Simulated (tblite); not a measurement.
C6H12: geometry relaxation

C6H12, computed with GFN2-xTB geometry optimisation, gas phase (tblite 0.8.0).

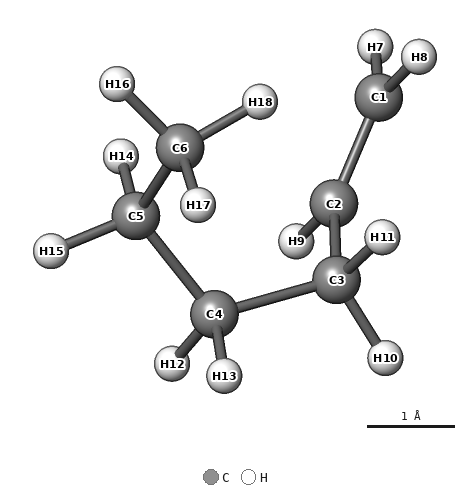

*The structure as given in the input (ball-and-stick view, seen at a tilt; atoms are numbered from 1 in the order of the input).*

## The input
```
{"job": {"xc": "GFN2-xTB", "basis": "xTB", "kind": "relax"}, "charge": 0, "multiplicity": 1}
C      2.002900     1.518400    -0.247800
C      1.802100     0.202000    -0.185000
C      0.796100    -0.465900     0.711400
C     -0.230300    -1.295100    -0.081000
C     -1.104100    -0.524700    -1.053200
C     -1.989200     0.523000    -0.399200
H      2.752900     1.943300    -0.905400
H      1.406000     2.219300     0.344100
H      2.436200    -0.460400    -0.779000
H      1.317300    -1.123100     1.407100
H      0.264600     0.274200     1.328100
H      0.298000    -2.091200    -0.623500
H     -0.884100    -1.817100     0.656000
H     -0.478000    -0.046200    -1.829500
H     -1.752100    -1.228700    -1.583600
H     -2.656400     0.975600    -1.124000
H     -2.599700     0.080000     0.393000
H     -1.390900     1.323000     0.044900
```

The first line tells a small driver script what to run in tblite; the rest is the geometry in Å.

Machine: 1 CPU thread, shared host.

Launch command:
```bash
OMP_NUM_THREADS=1 python <driver script> task.json out
```

## Log
```
step      E/eV     max force
  0    -515.17948    0.984
  1    -515.20773    0.449
  2    -515.21395    0.336
  3    -515.21876    0.189
  4    -515.22166    0.106
  5    -515.22280    0.108
  6    -515.22436    0.090
  7    -515.22518    0.080
  8    -515.22584    0.061
  9    -515.22631    0.068
 10    -515.22685    0.067
 11    -515.22746    0.070
 12    -515.22820    0.076
 13    -515.22900    0.075
 14    -515.22972    0.077
 15    -515.23027    0.057
 16    -515.23069    0.060
 17    -515.23104    0.055
 18    -515.23136    0.050
 19    -515.23166    0.045
 20    -515.23197    0.044
 21    -515.23224    0.045
 22    -515.23247    0.036
 23    -515.23247    0.036
 24    -515.23256    0.028
 25    -515.23273    0.035
 26    -515.23279    0.027
 27    -515.23286    0.036
 28    -515.23297    0.024
 29    -515.23301    0.020
 30    -515.23309    0.023
 31    -515.23315    0.028
 32    -515.23323    0.027
 33    -515.23330    0.017
 34    -515.23336    0.020
 35    -515.23341    0.017
 36    -515.23346    0.015
 37    -515.23350    0.014
 38    -515.23354    0.018
 39    -515.23359    0.021
 40    -515.23364    0.018
 41    -515.23369    0.021
 42    -515.23375    0.021
 43    -515.23382    0.021
 44    -515.23389    0.025
 45    -515.23396    0.022
 46    -515.23403    0.019
 47    -515.23409    0.018
 48    -515.23413    0.016
 49    -515.23416    0.013
 50    -515.23419    0.012
 51    -515.23422    0.016
 52    -515.23426    0.016
 53    -515.23428    0.013
 54    -515.23430    0.011
 55    -515.23432    0.011
 56    -515.23434    0.012
 57    -515.23436    0.008
 58    -515.23437    0.006
 59    -515.23438    0.007
 60    -515.23439    0.009
 61    -515.23440    0.009
 62    -515.23441    0.010
 63    -515.23443    0.010
 64    -515.23445    0.015
 65    -515.23448    0.016
 66    -515.23449    0.012
 67    -515.23451    0.009
 68    -515.23452    0.008
 69    -515.23453    0.010
 70    -515.23454    0.008
 71    -515.23455    0.006
 72    -515.23456    0.005
 73    -515.23456    0.008
 74    -515.23457    0.008
 75    -515.23458    0.005
 76    -515.23458    0.005
 77    -515.23459    0.007
 78    -515.23459    0.009
 79    -515.23460    0.007
 80    -515.23460    0.004
```

## Trajectory as extended XYZ (Å, eV, eV/Å), 6 of the 12 frames kept, from step=0 to step=80
```
18
Properties=species:S:1:pos:R:3:forces:R:3 step=0 energy=-515.17948
C     2.0029    1.5184   -0.2478   -0.2950  -0.4650   0.0950
C     1.8021    0.2020   -0.1850    0.1930   0.6060   0.1490
C     0.7961   -0.4659    0.7114   -0.2400   0.3640  -0.2130
C    -0.2303   -1.2951   -0.0810   -0.0570  -0.7350   0.6510
C    -1.1041   -0.5247   -1.0532    0.0840   0.2780  -0.6020
C    -1.9892    0.5230   -0.3992    0.0660   0.2090   0.4240
H     2.7529    1.9433   -0.9054   -0.1980  -0.0370   0.1990
H     1.4060    2.2193    0.3441    0.3210  -0.3350  -0.3090
H     2.4362   -0.4604   -0.7790   -0.3090   0.1230   0.1530
H     1.3173   -1.1231    1.4071    0.0940  -0.1610  -0.0380
H     0.2646    0.2742    1.3281    0.1740  -0.0520  -0.2680
H     0.2980   -2.0912   -0.6235   -0.0210   0.1930   0.0020
H    -0.8841   -1.8171    0.6560    0.2780   0.3290  -0.3580
H    -0.4780   -0.0462   -1.8295   -0.1190  -0.0860   0.3670
H    -1.7521   -1.2287   -1.5836    0.0430  -0.1040   0.0670
H    -2.6564    0.9756   -1.1240   -0.0450   0.0040  -0.1140
H    -2.5997    0.0800    0.3930    0.1050   0.0140  -0.1240
H    -1.3909    1.3230    0.0449   -0.0730  -0.1430  -0.0800
18
Properties=species:S:1:pos:R:3:forces:R:3 step=14 energy=-515.22972
C     1.9841    1.5013   -0.2562   -0.0060   0.0390  -0.0040
C     1.7789    0.2002   -0.1900    0.0170  -0.0060   0.0120
C     0.7773   -0.4526    0.7047   -0.0070  -0.0150   0.0370
C    -0.2317   -1.3073   -0.0657   -0.0030  -0.0470  -0.0080
C    -1.0874   -0.5174   -1.0536   -0.0110  -0.0030  -0.0200
C    -1.9773    0.5241   -0.3874   -0.0010   0.0170   0.0030
H     2.7340    1.9379   -0.8937   -0.0140  -0.0120  -0.0330
H     1.4067    2.1923    0.3365    0.0140   0.0170   0.0180
H     2.3663   -0.4779   -0.7956    0.0030  -0.0060  -0.0270
H     1.3095   -1.1104    1.3966    0.0510  -0.0310   0.0490
H     0.2599    0.2990    1.2993   -0.0340   0.0430   0.0000
H     0.3127   -2.0750   -0.6199    0.0180  -0.0390  -0.0080
H    -0.8814   -1.8164    0.6510   -0.0140   0.0250  -0.0090
H    -0.4381   -0.0260   -1.7816    0.0110   0.0140   0.0200
H    -1.7163   -1.2267   -1.5966   -0.0230   0.0000  -0.0270
H    -2.6440    0.9704   -1.1216   -0.0100   0.0070   0.0040
H    -2.5824    0.0721    0.3965    0.0120  -0.0100  -0.0170
H    -1.3796    1.3185    0.0506   -0.0050   0.0090   0.0090
18
Properties=species:S:1:pos:R:3:forces:R:3 step=29 energy=-515.23301
C     1.9770    1.4989   -0.2613    0.0000   0.0110   0.0030
C     1.7680    0.1982   -0.1909    0.0080   0.0080   0.0030
C     0.7730   -0.4539    0.7136    0.0000  -0.0110   0.0010
C    -0.2308   -1.3131   -0.0621   -0.0070  -0.0050  -0.0040
C    -1.0735   -0.5127   -1.0552   -0.0030   0.0020  -0.0020
C    -1.9703    0.5221   -0.3855   -0.0040  -0.0040  -0.0030
H     2.7108    1.9299   -0.9212   -0.0030  -0.0060  -0.0100
H     1.4230    2.1938    0.3489    0.0010   0.0110   0.0040
H     2.3385   -0.4788   -0.8147   -0.0080  -0.0090  -0.0060
H     1.3082   -1.1029    1.4133    0.0140  -0.0090   0.0110
H     0.2470    0.3025    1.2967    0.0060  -0.0020   0.0030
H     0.3142   -2.0859   -0.6105    0.0030   0.0010   0.0090
H    -0.8915   -1.8152    0.6490   -0.0030   0.0120  -0.0030
H    -0.4123   -0.0109   -1.7652    0.0030   0.0010   0.0060
H    -1.6970   -1.2123   -1.6178    0.0000   0.0060  -0.0030
H    -2.6399    0.9683   -1.1175    0.0020   0.0060   0.0030
H    -2.5734    0.0598    0.3937    0.0000  -0.0040  -0.0080
H    -1.3798    1.3183    0.0600   -0.0100  -0.0080  -0.0070
18
Properties=species:S:1:pos:R:3:forces:R:3 step=50 energy=-515.23419
C     1.9747    1.4985   -0.2660    0.0000   0.0020   0.0000
C     1.7598    0.1986   -0.1971    0.0060   0.0070  -0.0050
C     0.7808   -0.4578    0.7218    0.0070   0.0020  -0.0030
C    -0.2343   -1.3085   -0.0492    0.0020  -0.0030   0.0050
C    -1.0614   -0.5053   -1.0526    0.0020  -0.0010  -0.0030
C    -1.9781    0.5171   -0.3923   -0.0040   0.0040   0.0030
H     2.6947    1.9261   -0.9433   -0.0020  -0.0010  -0.0040
H     1.4407    2.1959    0.3592    0.0020  -0.0010   0.0080
H     2.3082   -0.4783   -0.8408    0.0070   0.0000   0.0000
H     1.3283   -1.1143    1.4057   -0.0060   0.0030   0.0070
H     0.2668    0.2946    1.3209   -0.0010  -0.0020  -0.0060
H     0.3040   -2.0925   -0.5880   -0.0050  -0.0060   0.0010
H    -0.9053   -1.7945    0.6627   -0.0010  -0.0060   0.0070
H    -0.3883    0.0069   -1.7430    0.0040   0.0040  -0.0100
H    -1.6687   -1.2029   -1.6346   -0.0060  -0.0020  -0.0040
H    -2.6317    0.9712   -1.1335   -0.0040   0.0030  -0.0050
H    -2.5971    0.0422    0.3660   -0.0100  -0.0060   0.0010
H    -1.4020    1.3093    0.0774    0.0070   0.0020   0.0080
18
Properties=species:S:1:pos:R:3:forces:R:3 step=65 energy=-515.23448
C     1.9773    1.4982   -0.2663    0.0020   0.0080  -0.0060
C     1.7617    0.1982   -0.2024   -0.0040  -0.0090   0.0030
C     0.7842   -0.4566    0.7194   -0.0020  -0.0020   0.0050
C    -0.2353   -1.3079   -0.0453    0.0000   0.0030  -0.0040
C    -1.0601   -0.5054   -1.0518   -0.0040   0.0030   0.0010
C    -1.9816    0.5141   -0.3925   -0.0010  -0.0010  -0.0040
H     2.6913    1.9285   -0.9475    0.0140   0.0060  -0.0040
H     1.4485    2.1921    0.3669   -0.0040   0.0050   0.0020
H     2.3074   -0.4766   -0.8505   -0.0050  -0.0010   0.0010
H     1.3310   -1.1103    1.4063    0.0000  -0.0040   0.0020
H     0.2717    0.2989    1.3158    0.0000   0.0010   0.0020
H     0.2980   -2.0977   -0.5803    0.0000  -0.0040  -0.0010
H    -0.9083   -1.7865    0.6702    0.0080  -0.0020   0.0010
H    -0.3856    0.0098   -1.7394   -0.0030  -0.0050   0.0040
H    -1.6644   -1.2033   -1.6372    0.0000   0.0060   0.0020
H    -2.6215    0.9805   -1.1383   -0.0010   0.0010   0.0020
H    -2.6150    0.0328    0.3504    0.0010   0.0020  -0.0050
H    -1.4083    1.2975    0.0958   -0.0020  -0.0070   0.0000
18
Properties=species:S:1:pos:R:3:forces:R:3 step=80 energy=-515.23460
C     1.9819    1.4996   -0.2675    0.0000  -0.0010  -0.0020
C     1.7614    0.2001   -0.2046    0.0030   0.0010   0.0020
C     0.7849   -0.4545    0.7187    0.0000   0.0010   0.0000
C    -0.2355   -1.3071   -0.0436    0.0000   0.0000  -0.0010
C    -1.0618   -0.5063   -1.0504    0.0010   0.0000  -0.0020
C    -1.9858    0.5115   -0.3928    0.0000  -0.0010   0.0000
H     2.6988    1.9276   -0.9478    0.0000   0.0000   0.0000
H     1.4555    2.1953    0.3661    0.0020  -0.0020  -0.0010
H     2.3041   -0.4758   -0.8540   -0.0010   0.0000   0.0000
H     1.3333   -1.1083    1.4044   -0.0010   0.0010   0.0010
H     0.2733    0.3007    1.3162    0.0010   0.0010   0.0000
H     0.2972   -2.0978   -0.5782    0.0000   0.0000   0.0000
H    -0.9061   -1.7852    0.6744    0.0000  -0.0010  -0.0020
H    -0.3870    0.0092   -1.7371    0.0010   0.0040   0.0000
H    -1.6644   -1.2044   -1.6370   -0.0010  -0.0020   0.0010
H    -2.6142    0.9889   -1.1413    0.0000  -0.0010   0.0010
H    -2.6304    0.0263    0.3374   -0.0010   0.0000   0.0010
H    -1.4141    1.2865    0.1103   -0.0020   0.0000   0.0000
```

## Summary

| quantity | value |
| --- | --- |
| outcome | converged |
| total energy | −515.2346 eV |
| peak memory | 0.18 GiB |

The GFN2-xTB geometry optimisation behind this (18 atoms in its input) needed 0.28 s on one thread of Arm Neoverse V2. The machine was shared, so the time is rough.
